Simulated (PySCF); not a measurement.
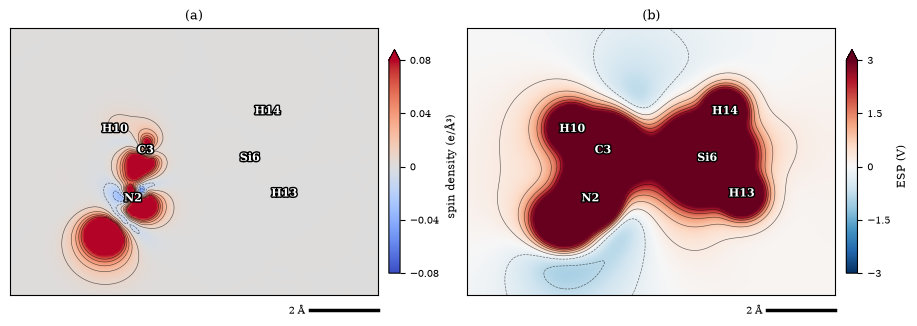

Figure 1: C4H8NO2Si (SMILES [H]/[C]=N\C1OC[SiH2]CO1) (doublet). (a) spin density (α minus β); (b) electrostatic potential on the plane of atoms H13, Si6 and H14.

Geometry: GFN2-xTB.

Method: UKS B3LYP, pcH-1 on C H N O Si, non-relativistic, mean-field spin-orbit, GIAO (PySCF 2.14.0, density-fitted response routines).

The calculation's input:

```
{"job": {"kind": "epr", "basis": "pcH-1"}, "charge": 0, "multiplicity": 2}
C      2.627360    -0.905631     0.623102
N      1.588994    -0.841841     0.000706
C      0.973528     0.189913    -0.840391
O     -0.040209    -0.360602    -1.589748
C     -1.055627    -1.038964    -0.836657
Si    -1.864576     0.247087     0.317475
C     -0.280128     1.077566     0.991968
O      0.638927     1.301001    -0.085388
H      3.473963    -0.247207     0.761906
H      1.708602     0.555688    -1.575685
H     -0.590433    -1.867226    -0.289083
H     -1.721165    -1.458360    -1.590524
H     -2.609282    -0.388503     1.403515
H     -2.626140     1.213027    -0.473981
H     -0.442781     2.069593     1.413797
H      0.211367     0.463403     1.757576
```

Run with:

```sh
OMP_NUM_THREADS=1 python probes_run.py task.json out
```

Describe what can be read from this map.

- Atoms in the plane: N, C, Si and H.
- The unpaired spin (1 electron) lies mostly on C1 (about 0.6), N2 (about 0.2) and H9 (about 0.1), in electrons by Hirshfeld's partition.
- Outside the dense part of the molecule the potential is most negative (−1.0 V) near C1, which lies off the plane.

The PySCF run behind this (16 atoms in its input) took 55 s of wall time on one thread of AMD EPYC 9R45, with a peak memory of 0.97 GiB. The host was shared with other jobs, which can slow a run.
